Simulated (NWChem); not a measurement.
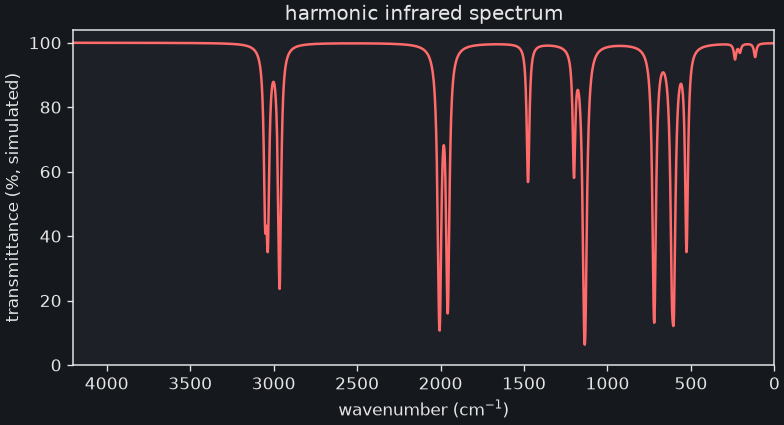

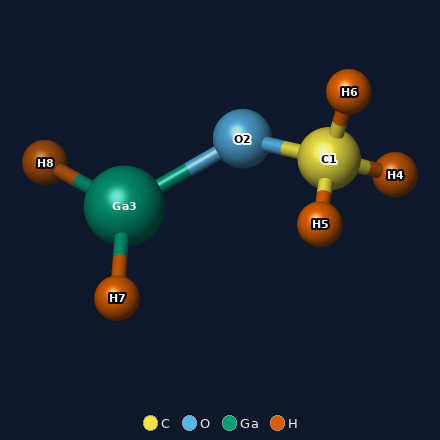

Infrared spectrum of CH₅GaO, SMILES C[O][GaH2], singlet. Unscaled harmonic wavenumbers and double-harmonic intensities, B3LYP/def2-SVP with NWChem 7.3.0, at a geometry relaxed at this level, isolated molecule. Lorentzian lines of 16 cm⁻¹ full width. Close modes add up in the curve.

> Which lines are the most intense?

1136.2 cm⁻¹ (182.9 km/mol), 2006.3 cm⁻¹ (146.7 km/mol) and 720.2 cm⁻¹ (133.9 km/mol).

> Which is the highest mode?

3050.3 cm⁻¹ (45.5 km/mol).

> List the modes.

```
  cm⁻¹  km/mol
 115.4     2.9
 206.7     1.7
 235.8     3.3
 526.5    68.1
 603.6   101.3
 612.3    73.9
 720.2   133.9
1136.2   182.9
1178.1     0.1
1200.6    33.6
1466.3     0.5
1475.0    25.1
1478.1    13.4
1957.2   118.2
2006.3   146.7
2964.5    94.8
3035.2    58.8
3050.3    45.5
```

Known limits of this run: double-zeta basis.

The NWChem run behind this (8 atoms in its input) took 4 min of wall time on one thread of Intel Xeon Platinum 8488C (Sapphire Rapids). Launch command: `nwchem ch5gao.nw > ch5gao.out`. The host was shared with other jobs.
